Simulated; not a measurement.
```yaml
atoms:
  - { symbol: Al, position_ang: [-0.4172, -1.0813, 0.4296] }
  - { symbol: C, position_ang: [0.8868, 0.9746, -0.5284] }
  - { symbol: F, position_ang: [0.3465, -2.0108, -0.6853] }
  - { symbol: F, position_ang: [0.2126, -1.0100, 1.9499] }
  - { symbol: H, position_ang: [-0.1731, 0.8234, -0.7737] }
  - { symbol: O, position_ang: [-2.0047, -0.6042, 0.1297] }
  - { symbol: H, position_ang: [1.2082, 0.5242, 0.4195] }
  - { symbol: H, position_ang: [1.5018, 0.5876, -1.3365] }
  - { symbol: H, position_ang: [1.0185, 2.0496, -0.4123] }
  - { symbol: H, position_ang: [-2.5792, -0.2532, 0.8074] }
```

The product side of a reaction path; geometry: PBE0-D4/def2-TZVP.

The calculation used RKS PBE0-D4/def2-TZVPP.

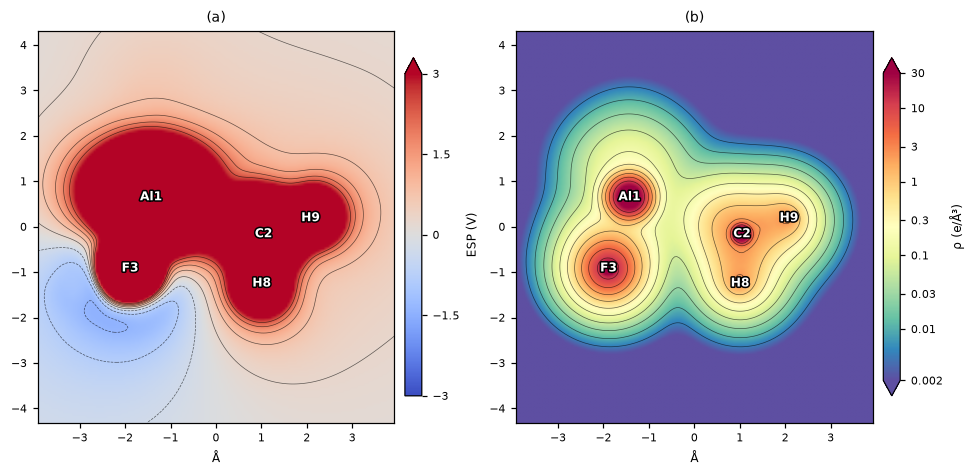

AlF2HO···CH4. (a) molecular electrostatic potential; (b) electron density on the plane of atoms H8, C2 and H9.

### What do the fields say about this system?

The section cuts through Al, C, F and H sites. C2···Al1 (2.62 Å): the density falls to about 0.11 e/Å³ on the way. Al–F (1.64 Å): ρ is about 0.94 e/Å³ halfway. C–H (1.09 Å): ρ at the midpoint is about 2 e/Å³. Outside the dense part of the complex the potential is most negative (−1.4 V) near F3.

Run time: the PBE0-D4/def2-TZVPP run behind this (10 atoms in its input) took 6 s (wall time) on 4 threads of Intel Xeon at 2.5 GHz. The command was `dft run in.yaml --threads 4 --pin off --events-out ev --progress --plain --max-ram 9574MiB`. The host was shared, and the program was a development build.
